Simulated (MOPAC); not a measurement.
# B2H4S2F2 (SMILES F[BH-]1[SH+][BH-](F)[SH+]1) at PM3

What is the adiabatic ionisation energy of B2H4S2F2 at PM3? 

The calculation is run with MOPAC 23.2.5.

1 further run of the same task is left out (set aside as unsound or not needed).

## (1) The system as given

B2H4S2F2: 10 atoms, total charge 0, spin state singlet. SMILES: `F[BH-]1[SH+][BH-](F)[SH+]1`. All atoms were displaced at random from a relaxed shape. The run starts from this shape.

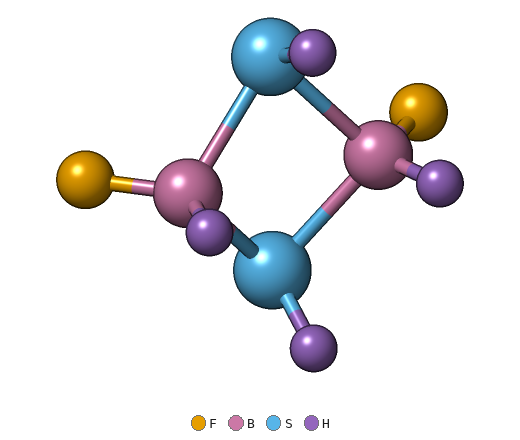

Viewed from a chosen angle; fluorine amber, boron pink, sulfur blue, hydrogen purple.

## (2) A structure relaxation at PM3

Input file mol.mop:

```
gnorm=0.05 disp cycles=300 mullik precise pm3 aux(precision=6) t=10m threads=1
B2F2H4S2, PM3

F     -0.862567     1.351210    -1.971849
B     -0.742053     0.387735    -1.038506
S      1.128635    -0.379947    -1.008740
B      0.904987    -0.159302     0.964355
F      2.018374     0.401005     1.536333
S     -0.588650     1.183725     0.798580
H     -1.514050    -0.523024    -0.996856
H      0.816101    -1.682434    -1.121146
H      0.477939    -1.157691     1.445809
H     -1.556894     0.474381     1.398574
```

Command:

```console
$ mopac mol.mop
```

mol.out:

```text
MOPAC v23.2.5
PM3 CALCULATION RESULTS
[...]
 *  GNORM      - EXIT WHEN GRADIENT NORM DROPS BELOW 0.050
[...]
           Empirical Formula: H4 F2 B2 S2  =    10 atoms
      MOLECULAR POINT GROUP   :   C2v
[...]
 CYCLE:     1 TIME:   0.004 TIME LEFT: 10.00M  GRAD.:    64.008 HEAT: -202.2972
[...]
 CYCLE:    38 TIME:   0.000 TIME LEFT: 10.00M  GRAD.:     0.046 HEAT: -208.1192
[...]
     SCF FIELD WAS ACHIEVED
[...]
                              SUM =       -208.11923 KCAL/MOL = FINAL HEAT OF FORMATION
          TOTAL ENERGY            =      -1511.50895 EV
          ELECTRONIC ENERGY       =      -4273.29328 EV
          CORE-CORE REPULSION     =       2761.78434 EV
          COSMO AREA              =        136.20 SQUARE ANGSTROMS
          COSMO VOLUME            =        129.89 CUBIC ANGSTROMS
          GRADIENT NORM           =          0.04642          =       0.01468 PER ATOM
          IONIZATION POTENTIAL    =         10.514690 EV
          HOMO LUMO ENERGIES (EV) =        -10.515 -0.942
          NO. OF FILLED LEVELS    =         18
          MOLECULAR WEIGHT        =        127.7684         POINT GROUP:  C2v
[...]
                             CARTESIAN COORDINATES
   1    F       -1.027133693     1.247193237    -2.049181021
   2    B       -0.728872383     0.387837646    -1.032443092
   3    S        1.116183929    -0.276456681    -0.977635817
   4    B        0.907886792    -0.150925319     0.968908814
   5    F        2.011055357     0.246932630     1.665997826
   6    S       -0.500514045     1.195403684     0.740687121
   7    H       -1.486310034    -0.481701844    -1.000435038
   8    H        0.990467305    -1.549142032    -1.217097546
   9    H        0.482119526    -1.129631838     1.406799416
  10    H       -1.496442702     0.714914008     1.426223018
           Empirical Formula: H4 F2 B2 S2  =    10 atoms
[...]
              NET ATOMIC CHARGES AND DIPOLE CONTRIBUTIONS
  ATOM NO.   TYPE          CHARGE      No. of ELECS.   s-Pop       p-Pop
    1          F          -0.089342        7.0893     1.56810     5.52124
    2          B          -0.329502        3.3295     0.94411     2.38539
    3          S           0.356815        5.6432     1.78067     3.86252
    4          B          -0.329573        3.3296     0.94410     2.38548
    5          F          -0.089345        7.0893     1.56809     5.52125
    6          S           0.356902        5.6431     1.78066     3.86243
    7          H           0.041442        0.9586     0.95856
    8          H           0.020608        0.9794     0.97939
    9          H           0.041414        0.9586     0.95859
   10          H           0.020581        0.9794     0.97942
 DIPOLE           X         Y         Z       TOTAL
 POINT-CHG.     0.099     0.156    -0.040     0.189
 HYBRID        -1.442    -2.254     0.573     2.736
 SUM           -1.343    -2.098     0.533     2.547
[...]
 * JOB ENDED NORMALLY *
[...]
```

It took 0.1 s on 1 thread of Intel Xeon Platinum 8375C at 2.90GHz (Ice Lake), shared host.

Steps, from the record of the run:

```
step  energy from the first frame kept (eV)  largest force (eV/Å)
   0                                 0.0000                1.2391
   2                                -0.1822                0.4356
   4                                -0.2154                0.5679
   6                                -0.2306                0.2134
   8                                -0.2386                0.0841
  10                                -0.2415                0.0492
  12                                -0.2432                0.0424
  14                                -0.2444                0.0440
  16                                -0.2452                0.0511
  18                                -0.2472                0.0902
  20                                -0.2499                0.0629
  22                                -0.2511                0.0378
  24                                -0.2520                0.0539
  26                                -0.2523                0.0184
  28                                -0.2524                0.0119
  30                                -0.2524                0.0070
  32                                -0.2525                0.0050
  34                                -0.2525                0.0028
  36                                -0.2525                0.0013
  37                                -0.2525                0.0012
```

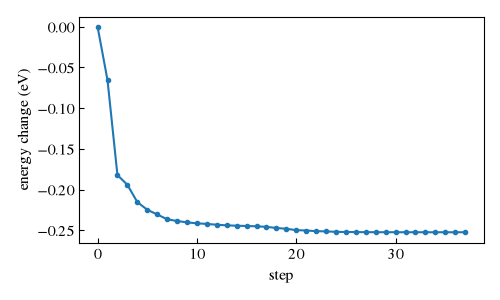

Energy along the run.

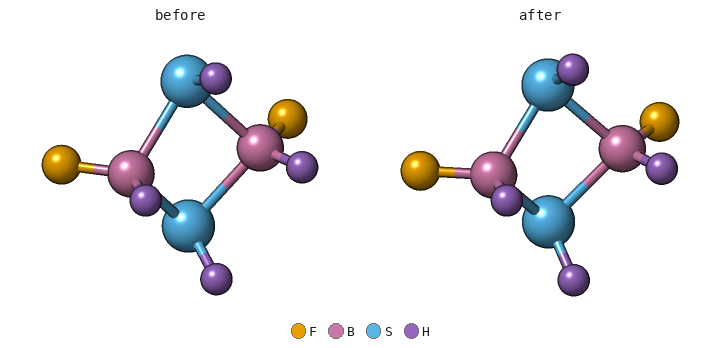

Before and after, at one scale.

After the run. Bond lengths: F1–B2 1.364 Å, B2–S3 1.962 Å, S3–B4 1.962 Å, B4–F5 1.364 Å, B2–S6 1.962 Å, B4–S6 1.962 Å, B2–H7 1.154 Å, S3–H8 1.301 Å, B4–H9 1.154 Å, S6–H10 1.301 Å. Some angles: F1–B2–S3 116.1°, F1–B2–S6 116.1°, S3–B2–S6 90.3°, B2–S3–B4 84.6°, S3–B4–F5 116.1°, S3–B4–S6 90.3°, F5–B4–S6 116.1°, B2–S6–B4 84.6°, F1–B2–H7 110.6°, S3–B2–H7 111.2°.

## (3) The doublet cation: a geometry optimisation at PM3

Input file mol.mop:

```
PM3 GNORM=0.05 CYCLES=300 UHF DOUBLET CHARGE=1 DISP THREADS=1 AUX(PRECISION=6)
B2F2H4S2

F     -1.027134 +1     1.247193 +1    -2.049181 +1
B     -0.728872 +1     0.387838 +1    -1.032443 +1
S      1.116184 +1    -0.276457 +1    -0.977636 +1
B      0.907887 +1    -0.150925 +1     0.968909 +1
F      2.011055 +1     0.246933 +1     1.665998 +1
S     -0.500514 +1     1.195404 +1     0.740687 +1
H     -1.486310 +1    -0.481702 +1    -1.000435 +1
H      0.990467 +1    -1.549142 +1    -1.217098 +1
H      0.482120 +1    -1.129632 +1     1.406799 +1
H     -1.496443 +1     0.714914 +1     1.426223 +1
```

Command:

```console
$ mopac mol.mop
```

mol.out (excerpt; [...] marks lines left out):

```text
MOPAC v23.2.5
PM3 CALCULATION RESULTS
[...]
 *  GNORM      - EXIT WHEN GRADIENT NORM DROPS BELOW 0.050
[...]
           Empirical Formula: H4 F2 B2 S2  =    10 atoms
      MOLECULAR POINT GROUP   :   C2v
[...]
 CYCLE:     1 TIME:   0.008 TIME LEFT:  2.00D  GRAD.:    88.955 HEAT:  25.49891
[...]
 CYCLE:    77 TIME:   0.004 TIME LEFT:  2.00D  GRAD.:     0.041 HEAT:  4.264601
[...]
     SCF FIELD WAS ACHIEVED
[...]
                              SUM =          4.26460 KCAL/MOL = FINAL HEAT OF FORMATION
          TOTAL ENERGY            =      -1502.29911 EV
          ELECTRONIC ENERGY       =      -4268.48340 EV
          CORE-CORE REPULSION     =       2766.18429 EV
          COSMO AREA              =        134.61 SQUARE ANGSTROMS
          COSMO VOLUME            =        127.57 CUBIC ANGSTROMS
          GRADIENT NORM           =          0.04066          =       0.01286 PER ATOM
          IONIZATION POTENTIAL    =         15.506271 EV
          ALPHA SOMO LUMO (EV)    =        -16.160 -6.268
          BETA  SOMO LUMO (EV)    =        -15.506 -8.760
          NO. OF ALPHA ELECTRONS  =         18
          NO. OF BETA  ELECTRONS  =         17
          MOLECULAR WEIGHT        =        127.7684         POINT GROUP:  Cs
[...]
                             CARTESIAN COORDINATES
[...]
              NET ATOMIC CHARGES AND DIPOLE CONTRIBUTIONS
  ATOM NO.   TYPE          CHARGE      No. of ELECS.   s-Pop       p-Pop
    1          F          -0.006769        7.0068     1.54139     5.46538
    2          B          -0.392358        3.3924     0.96610     2.42626
    3          S           0.763076        5.2369     1.67804     3.55889
    4          B          -0.392412        3.3924     0.96605     2.42636
    5          F          -0.006760        7.0068     1.54139     5.46537
    6          S           0.669336        5.3307     1.76521     3.56545
    7          H           0.137704        0.8623     0.86230
    8          H           0.034281        0.9657     0.96572
    9          H           0.137689        0.8623     0.86231
   10          H           0.056213        0.9438     0.94379
 DIPOLE           X         Y         Z       TOTAL
 POINT-CHG.    -1.099    -1.103     0.602     1.670
 HYBRID         0.136     0.790     0.103     0.808
 SUM           -0.963    -0.313     0.705     1.233
[...]
                    (S**2)  =    0.821236
[...]
 * JOB ENDED NORMALLY *
[...]
```

Wall time 0.2 s (1 thread of Intel Xeon Platinum 8375C at 2.90GHz (Ice Lake), shared host).

Step by step:

```
step  energy from the first frame kept (eV)  largest force (eV/Å)
   0                                 0.0000                2.2588
   4                                -0.3504                0.8670
   8                                -0.4863                0.3820
  12                                -0.5299                0.4197
  16                                -0.6167                0.3219
  20                                -0.7025                0.3147
  24                                -0.8703                0.3553
  28                                -0.9122                0.1693
  32                                -0.9192                0.0407
  36                                -0.9207                0.0159
  40                                -0.9208                0.0050
  44                                -0.9208                0.0052
  48                                -0.9208                0.0033
  52                                -0.9208                0.0022
  56                                -0.9208                0.0025
  60                                -0.9204                0.0280
  64                                -0.9208                0.0031
  68                                -0.9208                0.0049
  72                                -0.9208                0.0134
  76                                -0.9208                0.0011
```

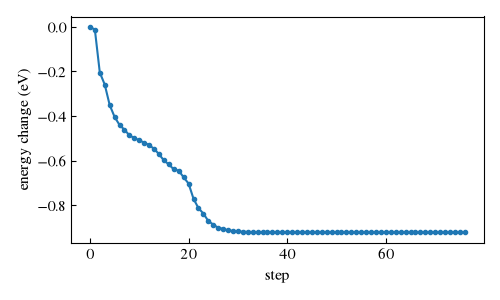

Energy along the run.

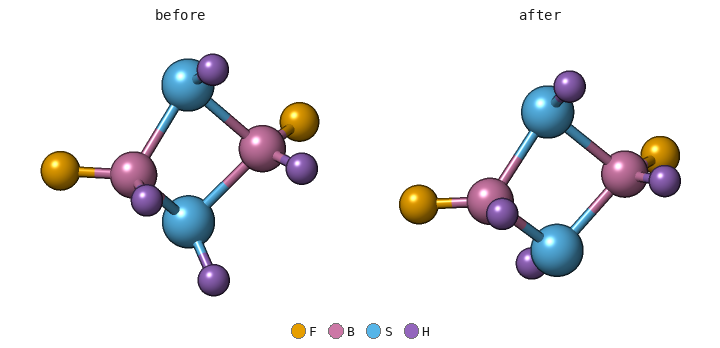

Before and after, at one scale.

After the run. Bond lengths: F1–B2 1.343 Å, B2–S3 1.885 Å, S3–B4 1.885 Å, B4–F5 1.343 Å, B2–S6 1.986 Å, B4–S6 1.986 Å, B2–H7 1.172 Å, S3–H8 1.283 Å, B4–H9 1.172 Å, S6–H10 1.301 Å. Some angles: F1–B2–S3 120.5°, F1–B2–S6 122.1°, S3–B2–S6 87.5°, B2–S3–B4 94.2°, S3–B4–F5 120.5°, S3–B4–S6 87.5°, F5–B4–S6 122.1°, B2–S6–B4 88.0°, F1–B2–H7 111.3°, S3–B2–H7 109.9°.

## (4) What came out

At PM3:

| quantity | value |
| --- | --- |
| run 1, PM3: total energy at the end | -55.54693 Eh |
| run 1, PM3: dipole moment | 2.55 D |
| run 1, PM3: HOMO energy | -10.52 eV |
| run 1, PM3: LUMO energy | -0.94 eV |
| run 1, PM3: HOMO–LUMO gap | 9.57 eV |
| run 1, PM3: heat of formation | -208.1 kcal/mol |
| doublet cation: total energy at the end | -55.20847 Eh |
| doublet cation: HOMO energy (over α and β) | -15.51 eV |
| doublet cation: LUMO energy (over α and β) | -8.76 eV |
| doublet cation: heat of formation | 4.3 kcal/mol |
| doublet cation: ⟨S²⟩ | 0.821 |
| adiabatic ionisation energy (to the doublet cation, no zero-point term) | 9.210 eV |

**Reading.** The adiabatic ionisation energy (to the doublet cation, no zero-point term) is 9.21 eV (212 kcal/mol). The optimisation (run 1, PM3) took 37 steps and changed the energy by -0.252 eV. Mulliken charges (run 1, PM3) run from -0.15 on B4 to +0.10 on H7. The optimisation (doublet cation) took 76 steps and changed the energy by -0.921 eV.
